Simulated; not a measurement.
CH₇AlBNO₂

The calculation's input:

```
crystal:
  periodic: [false, false, false]
  atoms:
    - { symbol: O, position_ang: [0.7402, -2.5958, -0.3248] }
    - { symbol: C, position_ang: [-0.2175, -1.5209, -0.0442] }
    - { symbol: O, position_ang: [-0.7849, -1.7304, 1.2222] }
    - { symbol: "N", position_ang: [0.5535, -0.2106, -0.0993] }
    - { symbol: B, position_ang: [-0.5023, 0.9373, 0.0357] }
    - { symbol: Al, position_ang: [0.1992, 2.902, 0.0679] }
    - { symbol: H, position_ang: [0.8788, -2.5191, -1.312] }
    - { symbol: H, position_ang: [-1.0115, -1.5289, -0.7902] }
    - { symbol: H, position_ang: [0.0138, -1.7112, 1.915] }
    - { symbol: H, position_ang: [0.9122, -0.1197, -1.0202] }
    - { symbol: H, position_ang: [-1.6743, 0.7576, 0.2148] }
    - { symbol: H, position_ang: [1.7817, 3.1752, -0.0806] }
    - { symbol: H, position_ang: [-0.8684, 4.1296, 0.2306] }
basis:
  gaussian: { orbitals: def2-SVP }
hamiltonian:
  xc: hf
relax:
  f_tol: 0.02
  max_steps: 50
output:
  orbitals: {}
```

Command:

```sh
dft run input.yaml --threads 2 --pin off --max-ram 3072MiB --backend cpu --events-out ev --progress --plain --runs-dir out
```

The fields are those of the run's last geometry, not of the input's.

Theory: RHF/def2-SVP.

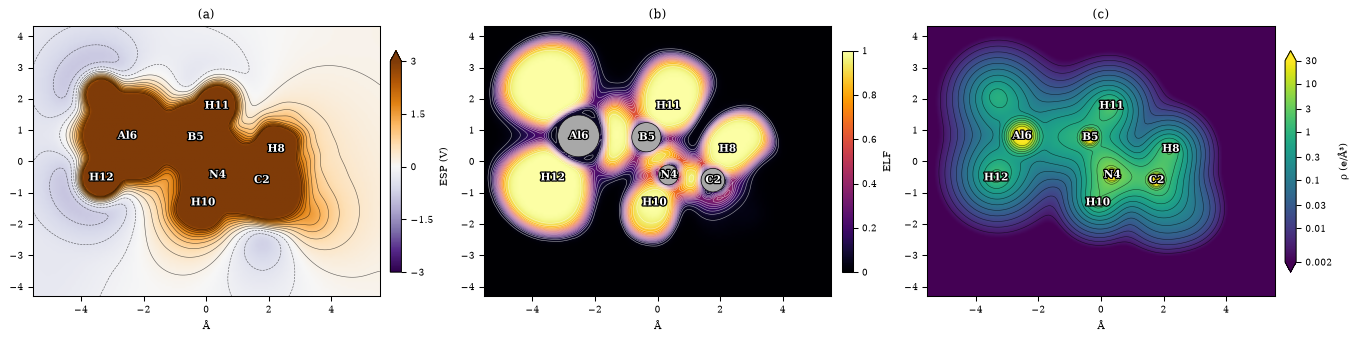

Figure 1. (a) electrostatic potential; (b) electron localisation function; (c) total electron density on the plane of atoms C2, N4 and B5. Grey discs cover the atomic cores in the ELF map.

### What do the fields say about this system?

- The plane passes through C, N, B, Al and H nuclei.
- B–N (1.40 Å): the density is about 2 e/Å³ at the midpoint; the ELF peaks at about 0.95 between the atoms, as expected for a polar covalent bond.
- C–N (1.43 Å): the density is about 2.2 e/Å³ at the midpoint; the ELF peaks at about 0.95 between the atoms: a covalent bond.
- Al–B (2.17 Å): ρ is about 0.61 e/Å³ halfway; the ELF peaks at about 1 between the atoms: a covalent bond.
- N–H (1.00 Å): ρ is about 2.9 e/Å³ halfway; the ELF climbs to about 1 towards the hydrogen, as it does in any bond to H; an ordinary covalent bond to hydrogen.
- C–H (1.09 Å): the density is about 2.2 e/Å³ at the midpoint; the ELF climbs to about 1 towards the hydrogen: a covalent bond by its length.
- In this plane, outside the dense part of the molecule, the potential is most negative (−0.9 V) near H12.

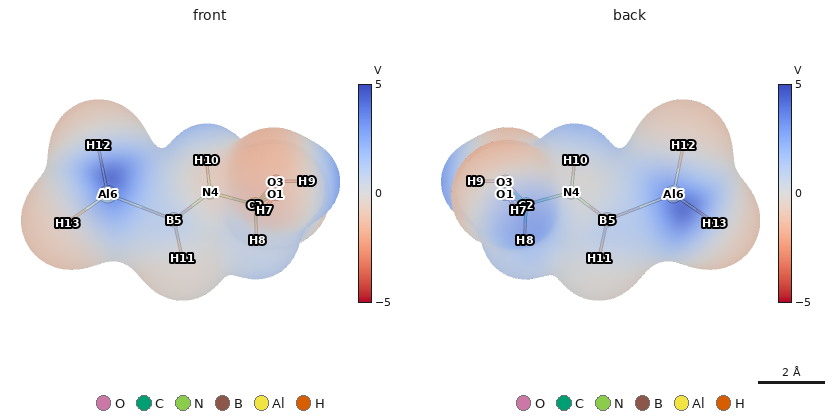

Figure 2. The molecular electrostatic potential painted on the density surface at 0.002 e/bohr³, seen from the front and from behind; the colour scale runs from red (negative) to blue (positive).

### Which sites attract a positive test charge, and which a negative one?

A positive charge is drawn to the negative regions and a negative charge to the positive ones. The most negative region (about −1.6 V) lies over O3, the most positive (about +4.1 V) over Al6. O3 is a likely acceptor of a hydrogen bond.

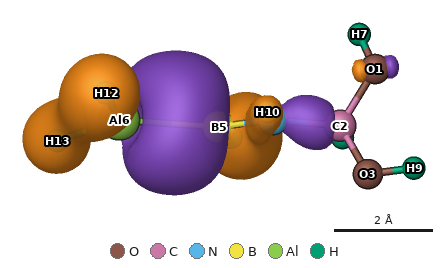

Figure 3. The HOMO at ±0.1 Å⁻³ᐟ² (orange and purple are the two phases), seen from one side.

### Describe this orbital and give its energy.

By Hirshfeld shares it lies mainly on B5 (about 40 %), Al6 (about 30 %), H11 (about 10 %) and H12 (about 10 %). Its energy is −9.86 eV.

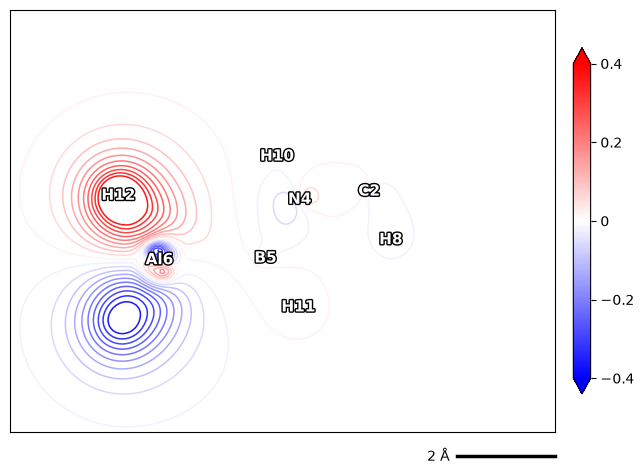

Figure 4. The HOMO−1 on the plane of atoms C2, N4 and H10 (values in Å⁻³ᐟ²; the overall sign is arbitrary).

### What is the character of this orbital?

Its weight (Hirshfeld) is mainly on Al6 (about 35 %), H13 (about 35 %) and H12 (about 30 %). Its energy is −11.32 eV.

Timing: the run behind this (13 atoms in its input) took 3.4 min (wall time) on 2 threads of AMD EPYC 7B13 (Zen 3), with a peak memory of 0.29 GiB. The host was shared, and the program was a development build.
